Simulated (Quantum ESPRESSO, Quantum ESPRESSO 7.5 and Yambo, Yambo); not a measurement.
# A GW chain in Yambo: SnS2 (1T monolayer)

Wanted: ground state, empty states, screening and self-energy for SnS2 (1T monolayer).

Calculated with Quantum ESPRESSO 7.5 and Yambo 5.3.0; PBE and many-body steps on it, plane waves.

## Step 1: The structure

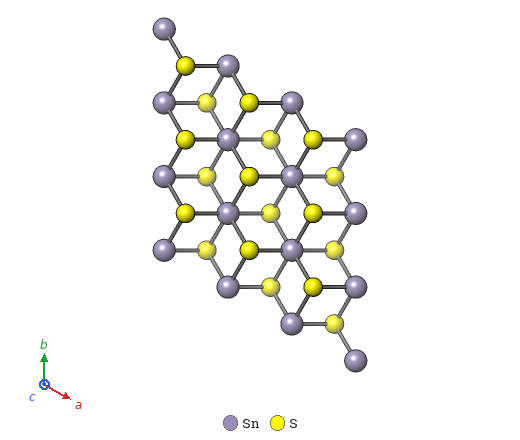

The starting structure, seen from above (tin purple, sulfur yellow). 3×3×1 cells are drawn. Some periodic images of atoms are drawn too.

The cell holds 3 atoms: 1 Sn and 2 S. Its edges and angles: a = 3.705 Å, b = 3.705 Å, c = 15.000 Å, α = 90.0°, β = 90.0°, γ = 120.0°. Vacuum lies along c.

The structure was relaxed with PBE. The runs that relaxed it are not among those shown.

## Step 2: Ground state

This step: Quantum ESPRESSO 7.5; DFT, PBE, plane waves, norm-conserving pseudopotentials.

The ground-state density comes first.

pw.in reads:

```
&control
  calculation = 'scf'
  prefix = 'x'
  outdir = 'o'
  pseudo_dir = 'pseudo'
/
&system
  ibrav = 0
  nat = 3
  ntyp = 2
  ecutwfc = 84.0
  nbnd = 22
  force_symmorphic = .true.
/
&electrons
  conv_thr = 1e-10
  electron_maxstep = 80
  mixing_beta = 0.5
/
ATOMIC_SPECIES
  Sn 118.71 Sn.upf
  S 32.06 S.upf
CELL_PARAMETERS angstrom
  3.7049653997 0.0000000001 0.0000000000
  -1.8524826999 3.2085941562 0.0000000000
  0.0000000000 0.0000000000 15.0000000000
ATOMIC_POSITIONS crystal
  Sn 0.0000000000 0.0000000000 0.5000000000
  S 0.3333333333 0.6666666667 0.5986856622
  S 0.6666666667 0.3333333333 0.4013143378
K_POINTS automatic
  9 9 1 0 0 0
```

Command:

```console
$ OMP_NUM_THREADS=1 mpirun -n 4 pw.x -nk 4 -in pw.in > pw.out
```

The program printed:

```text
Program PWSCF v.7.5 starts

     This program is part of the open-source Quantum ESPRESSO suite
     for quantum simulation of materials; please cite
         "P. Giannozzi et al., J. Phys.:Condens. Matter 21 395502 (2009);
         "P. Giannozzi et al., J. Phys.:Condens. Matter 29 465901 (2017);
         "P. Giannozzi et al., J. Chem. Phys. 152 154105 (2020);
     in publications or presentations arising from this work. More details at
     Message from routine setup:
     using ibrav=0 with symmetry is DISCOURAGED, use correct ibrav instead

     G-vector sticks info

     bravais-lattice index     =            0
     lattice parameter (alat)  =       7.0014  a.u.
     unit-cell volume          =    1203.3357 (a.u.)^3
     number of atoms/cell      =            3
     number of atomic types    =            2
     number of electrons       =        34.00
     number of Kohn-Sham states=           22
     kinetic-energy cutoff     =      84.0000  Ry
     charge density cutoff     =     336.0000  Ry
     scf convergence threshold =      1.0E-10
     mixing beta               =       0.5000
     number of iterations used =            8  plain     mixing
     Exchange-correlation= PBE
                           (   1   4   3   4   0   0   0)

     celldm(1)=   7.001370  celldm(2)=   0.000000  celldm(3)=   0.000000
     celldm(4)=   0.000000  celldm(5)=   0.000000  celldm(6)=   0.000000

     crystal axes: (cart. coord. in units of alat)
               a(1) = (   1.000000   0.000000   0.000000 )
               a(2) = (  -0.500000   0.866025   0.000000 )
               a(3) = (   0.000000   0.000000   4.048621 )

     reciprocal axes: (cart. coord. in units 2 pi/alat)
               b(1) = (  1.000000  0.577350 -0.000000 )
               b(2) = ( -0.000000  1.154701  0.000000 )
               b(3) = (  0.000000 -0.000000  0.246998 )
     Pseudo is Norm-conserving + core correction, Zval = 22.0
     Generated using ONCVPSP code by D. R. Hamann
     Using radial grid of 1628 points,  6 beta functions with:
     Pseudo is Norm-conserving + core correction, Zval =  6.0
     Generated using ONCVPSP code by D. R. Hamann
     Using radial grid of 1146 points,  6 beta functions with:
     Sn               22.00   118.71000     Sn( 1.00)
     S                 6.00    32.06000     S ( 1.00)

     12 Sym. Ops., with inversion, found

   Cartesian axes

     site n.     atom                  positions (alat units)
         1        Sn     tau(   1) = (   0.0000000   0.0000000   2.0243104  )
         2        S      tau(   2) = (  -0.0000000   0.5773503   2.4238512  )
         3        S      tau(   3) = (   0.5000000   0.2886751   1.6247696  )

     number of k points=    12
                       cart. coord. in units 2pi/alat
        k(    1) = (   0.0000000   0.0000000   0.0000000), wk =   0.0246914
        k(    2) = (  -0.0000000   0.1283001   0.0000000), wk =   0.1481481
        k(    3) = (  -0.0000000   0.2566001   0.0000000), wk =   0.1481481
        k(    4) = (  -0.0000000   0.3849002   0.0000000), wk =   0.1481481
        k(    5) = (  -0.0000000   0.5132002   0.0000000), wk =   0.1481481
        k(    6) = (   0.1111111   0.1924501   0.0000000), wk =   0.1481481
        k(    7) = (   0.1111111   0.3207501   0.0000000), wk =   0.2962963
        k(    8) = (   0.1111111   0.4490502   0.0000000), wk =   0.2962963
        k(    9) = (   0.1111111   0.5773503   0.0000000), wk =   0.1481481
        k(   10) = (   0.2222222   0.3849002   0.0000000), wk =   0.1481481
        k(   11) = (   0.2222222   0.5132002   0.0000000), wk =   0.2962963
        k(   12) = (   0.3333333   0.5773503   0.0000000), wk =   0.0493827

     Dense  grid:   125187 G-vectors     FFT dimensions: (  45,  45, 180)

     Initial potential from superposition of free atoms

     starting charge      33.9984, renormalised to      34.0000
     Starting wfcs are   21 randomized atomic wfcs +    1 random wfcs

     per-process dynamical memory:   102.7 Mb

     Self-consistent Calculation

     iteration #  1     ecut=    84.00 Ry     beta= 0.50

     Threshold (ethr) on eigenvalues was too large:
     Diagonalizing with lowered threshold

     total energy              =    -487.33430197 Ry
     estimated scf accuracy    <       0.13701813 Ry

     iteration #  2     ecut=    84.00 Ry     beta= 0.50

     total energy              =    -487.36248293 Ry
     estimated scf accuracy    <       0.03142778 Ry

     iteration #  3     ecut=    84.00 Ry     beta= 0.50

     total energy              =    -487.36932554 Ry
     estimated scf accuracy    <       0.00343141 Ry

     iteration #  4     ecut=    84.00 Ry     beta= 0.50

     total energy              =    -487.36970032 Ry
     estimated scf accuracy    <       0.00038699 Ry

     iteration #  5     ecut=    84.00 Ry     beta= 0.50

     total energy              =    -487.36971679 Ry
     estimated scf accuracy    <       0.00001544 Ry

     iteration #  6     ecut=    84.00 Ry     beta= 0.50

     total energy              =    -487.36972084 Ry
     estimated scf accuracy    <       0.00000105 Ry

     iteration #  7     ecut=    84.00 Ry     beta= 0.50

     total energy              =    -487.36972109 Ry
     estimated scf accuracy    <       0.00000009 Ry

     iteration #  8     ecut=    84.00 Ry     beta= 0.50

     total energy              =    -487.36972111 Ry
     estimated scf accuracy    <       0.00000003 Ry

     iteration #  9     ecut=    84.00 Ry     beta= 0.50

     total energy              =    -487.36972111 Ry
     estimated scf accuracy    <          6.4E-10 Ry

     iteration # 10     ecut=    84.00 Ry     beta= 0.50

     total energy              =    -487.36972111 Ry
     estimated scf accuracy    <          2.3E-10 Ry

     iteration # 11     ecut=    84.00 Ry     beta= 0.50

     End of self-consistent calculation

          k = 0.0000 0.0000 0.0000 ( 15641 PWs)   bands (ev):

  -130.2407 -86.0157 -86.0157 -86.0130 -22.2291 -22.2291 -22.1961 -22.1729
   -22.1729 -14.6974 -13.0124  -6.2774  -2.2021  -1.9342  -1.9342  -1.5747
    -1.5747   0.8249   2.3262   3.9262   3.9262   4.8757

          k =-0.0000 0.1283 0.0000 ( 15663 PWs)   bands (ev):

  -130.2408 -86.0158 -86.0157 -86.0129 -22.2354 -22.2229 -22.1915 -22.1771
   -22.1727 -14.5677 -12.9217  -6.3248  -2.8190  -2.2879  -2.1446  -2.0462
    -1.4791   1.2564   2.9110   3.8010   4.2076   5.1554

          k =-0.0000 0.2566 0.0000 ( 15634 PWs)   bands (ev):

  -130.2407 -86.0159 -86.0157 -86.0129 -22.2537 -22.2094 -22.1895 -22.1753
   -22.1690 -14.1930 -12.6901  -6.6175  -4.1052  -2.9058  -2.8521  -2.0186
    -1.5042   1.2009   3.3362   4.5912   4.7617   5.4450

          k =-0.0000 0.3849 0.0000 ( 15634 PWs)   bands (ev):

     [... further k-points ...]

     highest occupied, lowest unoccupied level (ev):    -1.4791    0.1481

!    total energy              =    -487.36972111 Ry
     estimated scf accuracy    <          9.3E-11 Ry

     The total energy is the sum of the following terms:
     one-electron contribution =   -1257.90749397 Ry
     hartree contribution      =     619.66934249 Ry
     xc contribution           =     -66.73088925 Ry
     ewald contribution        =     217.59931962 Ry

     convergence has been achieved in  11 iterations

     XML data file, charge density, pseudopotentials, collected wavefunctions

=------------------------------------------------------------------------------=
   JOB DONE.
=------------------------------------------------------------------------------=
```

The job ended after 29 s (4 MPI ranks of Arm Neoverse V1, shared host; peak memory 0.63 GiB; 1.9 min of CPU time).

Numbers from this step:

* total energy: -6631.0029 eV
* gap: 1.627 eV
* k of the valence top: 0, 0.1111, 0
* k of the conduction bottom: 0, 0.4444, 0
* least direct gap: 1.844 eV

The gap is indirect, with the least direct gap 0.22 eV higher.

## Step 3: Bands along the symmetry lines

The cheap functional maps the bands first; the places of the edges decide which points the dearer methods must see.

pw.in reads:

```
&control
  calculation = 'bands'
  prefix = 'x'
  outdir = 'o'
  pseudo_dir = 'pseudo'
/
&system
  ibrav = 0
  nat = 3
  ntyp = 2
  ecutwfc = 84.0
  nbnd = 23
  force_symmorphic = .true.
/
&electrons
  conv_thr = 1e-9
  electron_maxstep = 80
  diago_full_acc = .true.
  diago_thr_init = 5e-6
/
ATOMIC_SPECIES
  Sn 118.71 Sn.upf
  S 32.06 S.upf
CELL_PARAMETERS angstrom
  3.7049653997 0.0000000001 0.0000000000
  -1.8524826999 3.2085941562 0.0000000000
  0.0000000000 0.0000000000 15.0000000000
ATOMIC_POSITIONS crystal
  Sn 0.0000000000 0.0000000000 0.5000000000
  S 0.3333333333 0.6666666667 0.5986856622
  S 0.6666666667 0.3333333333 0.4013143378
K_POINTS crystal
  25
  0.00000000 0.00000000 0.00000000 1
  0.06250000 0.00000000 0.00000000 1
  0.12500000 0.00000000 0.00000000 1
  0.18750000 0.00000000 0.00000000 1
  0.25000000 0.00000000 0.00000000 1
  0.31250000 0.00000000 0.00000000 1
  0.37500000 0.00000000 0.00000000 1
  0.43750000 0.00000000 0.00000000 1
  0.50000000 0.00000000 0.00000000 1
  0.47916667 0.04166667 0.00000000 1
  0.45833333 0.08333333 0.00000000 1
  0.43750000 0.12500000 0.00000000 1
  0.41666666 0.16666666 0.00000000 1
  0.39583333 0.20833333 0.00000000 1
  0.37500000 0.25000000 0.00000000 1
  0.35416666 0.29166666 0.00000000 1
  0.33333333 0.33333333 0.00000000 1
  0.29166666 0.29166666 0.00000000 1
  0.25000000 0.25000000 0.00000000 1
  0.20833333 0.20833333 0.00000000 1
  0.16666666 0.16666666 0.00000000 1
  0.12500000 0.12500000 0.00000000 1
  0.08333333 0.08333333 0.00000000 1
  0.04166667 0.04166667 0.00000000 1
  0.00000000 0.00000000 0.00000000 1
```

The program printed:

```text
[banner, memory and clock lines left out]
Program PWSCF v.7.5 starts

     Atomic positions and unit cell read from directory:
     o/x.save/

     Message from routine setup:
     using ibrav=0 with symmetry is DISCOURAGED, use correct ibrav instead

     G-vector sticks info

     bravais-lattice index     =            0
     lattice parameter (alat)  =       7.0014  a.u.
     unit-cell volume          =    1203.3357 (a.u.)^3
     number of atoms/cell      =            3
     number of atomic types    =            2
     number of electrons       =        34.00
     number of Kohn-Sham states=           23
     kinetic-energy cutoff     =      84.0000  Ry
     charge density cutoff     =     336.0000  Ry
     Exchange-correlation= PBE
                           (   1   4   3   4   0   0   0)

     celldm(1)=   7.001370  celldm(2)=   0.000000  celldm(3)=   0.000000
     celldm(4)=   0.000000  celldm(5)=   0.000000  celldm(6)=   0.000000

     crystal axes: (cart. coord. in units of alat)
               a(1) = (   1.000000   0.000000   0.000000 )
               a(2) = (  -0.500000   0.866025   0.000000 )
               a(3) = (   0.000000   0.000000   4.048621 )

     reciprocal axes: (cart. coord. in units 2 pi/alat)
               b(1) = (  1.000000  0.577350 -0.000000 )
               b(2) = ( -0.000000  1.154701  0.000000 )
               b(3) = (  0.000000 -0.000000  0.246998 )
     Pseudo is Norm-conserving + core correction, Zval = 22.0
     Generated using ONCVPSP code by D. R. Hamann
     Using radial grid of 1628 points,  6 beta functions with:
     Pseudo is Norm-conserving + core correction, Zval =  6.0
     Generated using ONCVPSP code by D. R. Hamann
     Using radial grid of 1146 points,  6 beta functions with:
     Sn               22.00   118.71000     Sn( 1.00)
     S                 6.00    32.06000     S ( 1.00)

     12 Sym. Ops., with inversion, found

   Cartesian axes

     site n.     atom                  positions (alat units)
         1        Sn     tau(   1) = (   0.0000000   0.0000000   2.0243104  )
         2        S      tau(   2) = (  -0.0000000   0.5773503   2.4238512  )
         3        S      tau(   3) = (   0.5000000   0.2886751   1.6247696  )

     number of k points=    25
                       cart. coord. in units 2pi/alat
        k(    1) = (   0.0000000   0.0000000   0.0000000), wk =   0.0800000
        k(    2) = (   0.0625000   0.0360844   0.0000000), wk =   0.0800000
        k(    3) = (   0.1250000   0.0721688   0.0000000), wk =   0.0800000
[...]
[... 13 further rows ...]
        k(   24) = (   0.0416667   0.0721688   0.0000000), wk =   0.0800000
        k(   25) = (   0.0000000   0.0000000   0.0000000), wk =   0.0800000

     Dense  grid:   125187 G-vectors     FFT dimensions: (  45,  45, 180)

     The potential is recalculated from file :
     o/x.save/charge-density

     Starting wfcs are   21 randomized atomic wfcs +    2 random wfcs

     Band Structure Calculation

     End of band structure calculation

          k = 0.0000 0.0000 0.0000 ( 15641 PWs)   bands (ev):

  -130.2408 -86.0158 -86.0158 -86.0130 -22.2292 -22.2292 -22.1962 -22.1730
   -22.1730 -14.6974 -13.0124  -6.2774  -2.2021  -1.9343  -1.9343  -1.5747
    -1.5747   0.8248   2.3261   3.9261   3.9261   4.8757   5.2000

          k = 0.0625 0.0361 0.0000 ( 15649 PWs)   bands (ev):

  -130.2408 -86.0158 -86.0158 -86.0130 -22.2312 -22.2272 -22.1947 -22.1743
[...]
-1.5212   1.0121   2.5643   3.8294   4.0212   4.9802   5.2291

          k = 0.1250 0.0722 0.0000 ( 15665 PWs)   bands (ev):

[...]
-1.4733   1.3086   2.9922   3.8455   4.2732   5.2071   5.3327

[...]
k = 0.0417 0.0722 0.0000 ( 15655 PWs)   bands (ev):

[...]
-1.5581   1.0627   2.6356   3.7999   4.0580   5.0115   5.2388

          k = 0.0000 0.0000 0.0000 ( 15641 PWs)   bands (ev):

  -130.2408 -86.0158 -86.0158 -86.0130 -22.2292 -22.2292 -22.1962 -22.1730
   -22.1730 -14.6974 -13.0124  -6.2774  -2.2021  -1.9343  -1.9343  -1.5747
    -1.5747   0.8248   2.3261   3.9261   3.9261   4.8757   5.2000

     XML data file, pseudopotentials, collected wavefunctions
```

Wall time 18 s (4 MPI ranks); peak memory 0.48 GiB; 72 s of CPU time.

Numbers from this step:

- gap: 1.564 eV
- k of the valence top: 0.125, 0, 0
- k of the conduction bottom: 0.5, 0, 0
- least direct gap: 1.797 eV

The gap is 1.564 eV, −0.064 eV from the run before at this level.

Electronic bands along the path, in eV, zero at the top of the highest filled band:

```tsv
point	band 14	band 15	band 16	band 17	band 18	band 19	band 20	band 21
Γ	-0.46	-0.46	-0.10	-0.10	2.30	3.80	5.40	5.40
M	-2.16	-1.90	-0.43	-0.23	1.56	4.80	6.41	6.43
K	-3.41	-2.99	-0.56	-0.56	2.64	6.18	6.18	7.45
Γ	-0.46	-0.46	-0.10	-0.10	2.30	3.80	5.40	5.40
```

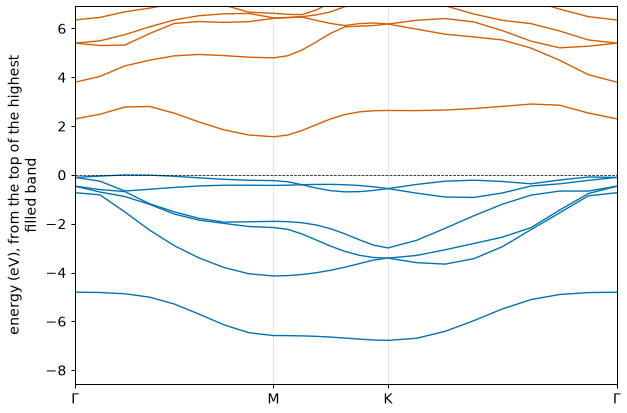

Electronic bands along the path; lines of filled and empty bands in two colours.

## Step 4: Empty states on the mesh, 6×6×1 mesh, 100 bands

The sums over transitions need many empty states on a uniform mesh; this step solves for them.

pw.in reads:

```
&control
  calculation = 'nscf'
  prefix = 'x'
  outdir = 'o'
  pseudo_dir = 'pseudo'
/
&system
  ibrav = 0
  nat = 3
  ntyp = 2
  ecutwfc = 84.0
  nbnd = 100
  force_symmorphic = .true.
/
&electrons
  conv_thr = 1e-9
  electron_maxstep = 80
  diago_full_acc = .true.
  diago_thr_init = 5e-6
/
ATOMIC_SPECIES
  Sn 118.71 Sn.upf
  S 32.06 S.upf
CELL_PARAMETERS angstrom
  3.7049653997 0.0000000001 0.0000000000
  -1.8524826999 3.2085941562 0.0000000000
  0.0000000000 0.0000000000 15.0000000000
ATOMIC_POSITIONS crystal
  Sn 0.0000000000 0.0000000000 0.5000000000
  S 0.3333333333 0.6666666667 0.5986856622
  S 0.6666666667 0.3333333333 0.4013143378
K_POINTS automatic
  6 6 1 0 0 0
```

The program printed:

```text
[banner, memory and clock lines left out]
Program PWSCF v.7.5 starts

     Atomic positions and unit cell read from directory:
     o/x.save/

     Message from routine setup:
     using ibrav=0 with symmetry is DISCOURAGED, use correct ibrav instead

     G-vector sticks info

     bravais-lattice index     =            0
     lattice parameter (alat)  =       7.0014  a.u.
     unit-cell volume          =    1203.3357 (a.u.)^3
     number of atoms/cell      =            3
     number of atomic types    =            2
     number of electrons       =        34.00
     number of Kohn-Sham states=          100
     kinetic-energy cutoff     =      84.0000  Ry
     charge density cutoff     =     336.0000  Ry
     Exchange-correlation= PBE
                           (   1   4   3   4   0   0   0)

     celldm(1)=   7.001370  celldm(2)=   0.000000  celldm(3)=   0.000000
     celldm(4)=   0.000000  celldm(5)=   0.000000  celldm(6)=   0.000000

     crystal axes: (cart. coord. in units of alat)
               a(1) = (   1.000000   0.000000   0.000000 )
               a(2) = (  -0.500000   0.866025   0.000000 )
               a(3) = (   0.000000   0.000000   4.048621 )

     reciprocal axes: (cart. coord. in units 2 pi/alat)
               b(1) = (  1.000000  0.577350 -0.000000 )
               b(2) = ( -0.000000  1.154701  0.000000 )
               b(3) = (  0.000000 -0.000000  0.246998 )
     Pseudo is Norm-conserving + core correction, Zval = 22.0
     Generated using ONCVPSP code by D. R. Hamann
     Using radial grid of 1628 points,  6 beta functions with:
     Pseudo is Norm-conserving + core correction, Zval =  6.0
     Generated using ONCVPSP code by D. R. Hamann
     Using radial grid of 1146 points,  6 beta functions with:
     Sn               22.00   118.71000     Sn( 1.00)
     S                 6.00    32.06000     S ( 1.00)

     12 Sym. Ops., with inversion, found

   Cartesian axes

     site n.     atom                  positions (alat units)
         1        Sn     tau(   1) = (   0.0000000   0.0000000   2.0243104  )
         2        S      tau(   2) = (  -0.0000000   0.5773503   2.4238512  )
         3        S      tau(   3) = (   0.5000000   0.2886751   1.6247696  )

     number of k points=     7
                       cart. coord. in units 2pi/alat
        k(    1) = (   0.0000000   0.0000000   0.0000000), wk =   0.0555556
        k(    2) = (  -0.0000000   0.1924501   0.0000000), wk =   0.3333333
        k(    3) = (  -0.0000000   0.3849002   0.0000000), wk =   0.3333333
        k(    4) = (   0.0000000  -0.5773503   0.0000000), wk =   0.1666667
        k(    5) = (   0.1666667   0.2886751   0.0000000), wk =   0.3333333
        k(    6) = (   0.1666667   0.4811252   0.0000000), wk =   0.6666667
        k(    7) = (   0.3333333   0.5773503   0.0000000), wk =   0.1111111

     Dense  grid:   125187 G-vectors     FFT dimensions: (  45,  45, 180)

     The potential is recalculated from file :
     o/x.save/charge-density

     Starting wfcs are   21 randomized atomic wfcs +   79 random wfcs

     Band Structure Calculation

     End of band structure calculation

          k = 0.0000 0.0000 0.0000 ( 15641 PWs)   bands (ev):

  -130.2408 -86.0158 -86.0158 -86.0130 -22.2292 -22.2292 -22.1962 -22.1730
   -22.1730 -14.6974 -13.0124  -6.2774  -2.2021  -1.9343  -1.9343  -1.5747
    -1.5747   0.8248   2.3261   3.9261   3.9261   4.8757   5.2000   6.6533
[...]
32.9618  32.9718  32.9718  33.0760

          k =-0.0000 0.1925 0.0000 ( 15646 PWs)   bands (ev):

[...]
32.6701  33.3382  33.8595  34.2946

          k =-0.0000 0.3849 0.0000 ( 15634 PWs)   bands (ev):

[...]
28.5430  29.0192  29.4857  29.5088  30.2677  30.2734  30.7127  30.7939
    31.1760  31.2667  31.8669  32.2465  32.2542  32.6290  33.2187  33.5147
    33.5357  33.7321  33.7390  34.2215

          k = 0.0000-0.5774 0.0000 ( 15632 PWs)   bands (ev):

     [... further k-points ...]

     highest occupied, lowest unoccupied level (ev):    -1.4729    0.0902

     XML data file, pseudopotentials, collected wavefunctions
```

Elapsed: 42 s, on 4 MPI ranks; peak memory 0.89 GiB; 2.8 min of CPU time.

Numbers from this step:

| Property | Result |
| --- | --- |
| gap | 1.563 eV |
| k of the valence top | 0, 0.1667, 0 |
| k of the conduction bottom | 0, -0.5, 0 |
| least direct gap | 1.797 eV |
| k points computed | 7 |
| lowest point of the top converged band, above the valence top | 34.55 eV |

On this mesh the gap is 1.563 eV.

(Part 1 of 2 ends here.)

[Paths, hosts, dates, memory and timing lines, banners, echoed tables and standing remarks are left out of the program output.]

[Logs are printed without paths, hosts, clocks, repeated set-up lines and the standing remarks that a program may print on its own settings, such as how far it seeks lower states.]

[Runs of the session that timed out or met a known fault of the program may be left out.]

[Hosts, paths, dates, database ids (printed as entryN), source tags and the programs' standing remarks are cut or masked in the printed files.]
